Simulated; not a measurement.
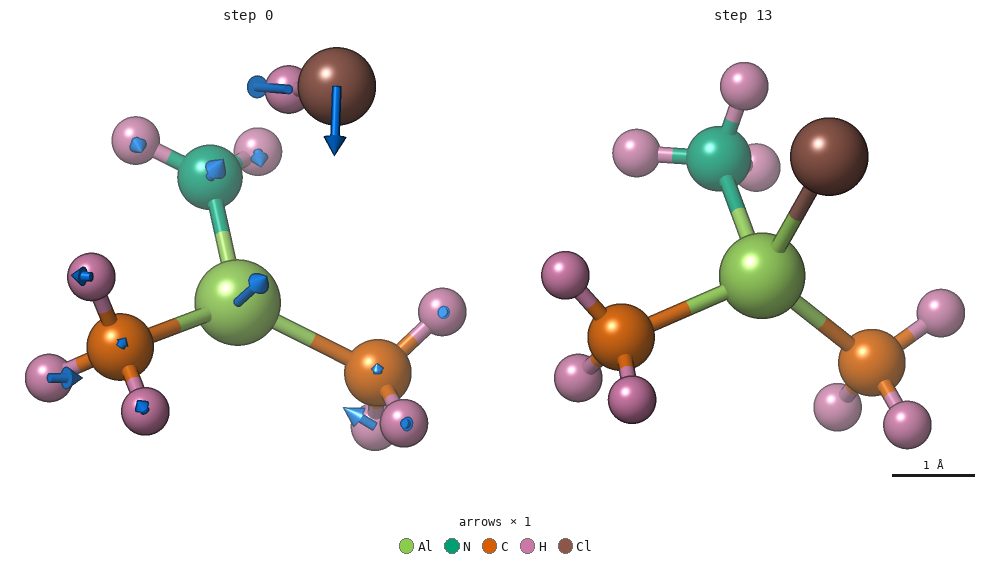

The structure of C2H9AlClN before (left) and after (right) a relaxation, at one scale. The blue arrows give the displacements, at their true length.

Style: ball-and-stick. Shown at a tilt.

The run was meant to prepare an end point of a later path (reaction) calculation, from a guessed geometry; whether the relaxed structure still is that end point isn't judged here.

These are results of RKS PBE-D4/def2-SVP, not measurements. Settings: no spin polarisation; force threshold 0.03 eV/Å; at most 50 steps.

### What changed between the two?

The largest move after the best rigid fit is that of an H atom, 1.19 Å. By element the largest moves are H 1.19 Å, Cl 0.88 Å, Al 0.85 Å, N 0.41 Å, C 0.14 Å. Some distances before and after: Cl–H 1.325 → 2.761 Å, Al–Cl 3.527 → 2.192 Å, H–N 2.308 → 1.032 Å, Al–N 1.883 → 2.088 Å. New bonds form, among them: Al–Cl (3.53 → 2.19 Å), H–N (2.31 → 1.03 Å). Bonds break, among them: Cl–H (1.33 → 2.76 Å). Bond angles that change, for instance: N–Al–C 115.8° → 103.0°, N–Al–C 115.3° → 103.0°, Al–N–H 123.9° → 114.2°. Over 12 accepted moves (13 points after the start) the energy falls by 43.7 kcal/mol. Largest force component: 1.1 eV/Å at the start, 0.025 eV/Å at the end. The line search rejected the trial step at point 10 of the run, counted from 0. The run took 37 s on 4 threads of Arm Neoverse N1 (shared host), peak memory 0.18 GiB.

Limits of the set-up: the start holds two separate molecules, 2.3 Å apart at their closest, whose relative position is a soft coordinate.
